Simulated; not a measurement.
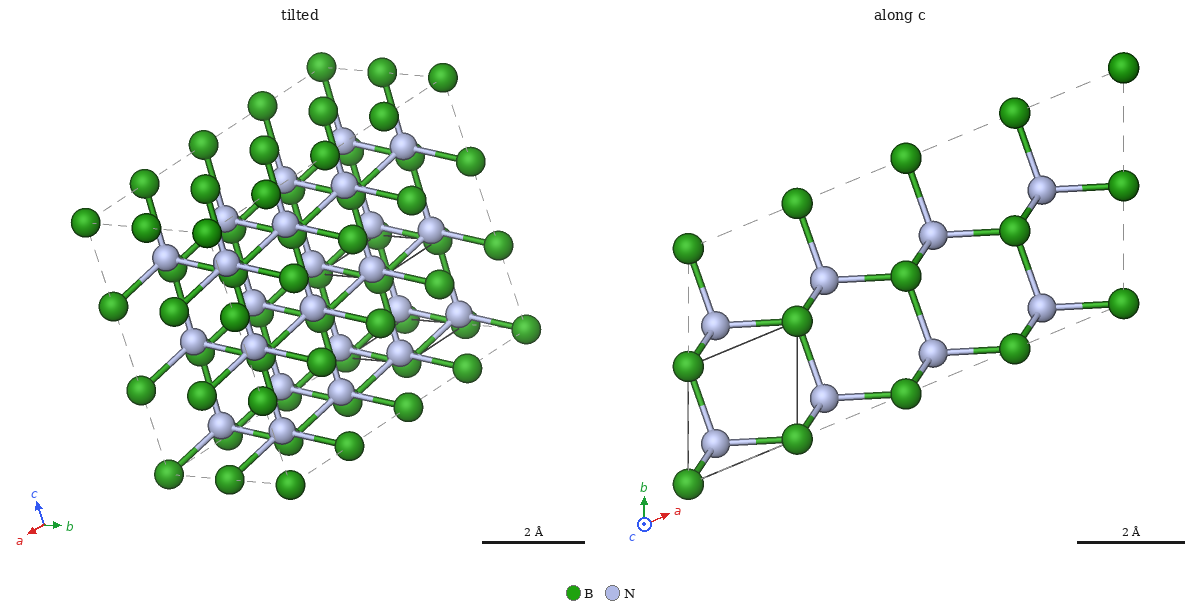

The image is a ball-and-stick drawing of a crystal, viewed slightly off an axis and along the c axis. The structure is repeated 4×2×3 times; solid lines mark one simulation cell.

The calculation's input:
```yaml
crystal:
  lattice:
    - [0.0, 1.7326324464, 1.8351386583]
    - [1.7326324464, 0.0, 1.8351386583]
    - [1.7326324464, 1.7326324464, 0.0]
  atoms:
    - { symbol: B, position: [0.0, 0.0, 0.0] }
    - { symbol: "N", position: [0.25, 0.25, 0.25] }
kpoints:
  mp_grid: { grid: [10, 10, 10] }
hamiltonian:
  xc: r2scan
scf:
  occupations: { method: fixed }
dielectric: {}
```
Run as:
```sh
dft run input.yaml --threads 2 --pin off --max-ram 20275MiB --backend cpu --events-out ev --progress --plain --runs-dir out
```

Electronic-structure method: unnamed code, DFT, r2SCAN, plane waves, PAW. Parameters: a basis cut at 500 eV, a 10×10×10 sampling of the Brillouin zone, no spin polarisation.

Is the electronic structure metallic or gapped?

Answer. An insulator at this level, with a gap of 4.52 eV, indirect; the smallest direct gap is 9.58 eV.

What is the electronic dielectric constant?

Answer. ε∞ averages 4.4.

It derives from a structure type filled with these elements by a generator (whether the compound takes this form wasn't checked). The cell was then strained or its atoms displaced on purpose. It went into a calculation with the program.

Time and hardware: the run behind this (2 atoms in its input) took 27 s (wall time) on 2 threads of AMD EPYC 7R13 (Zen 3), with a peak memory of 0.85 GiB. The host was shared, so the time is rough. The program was a development build.
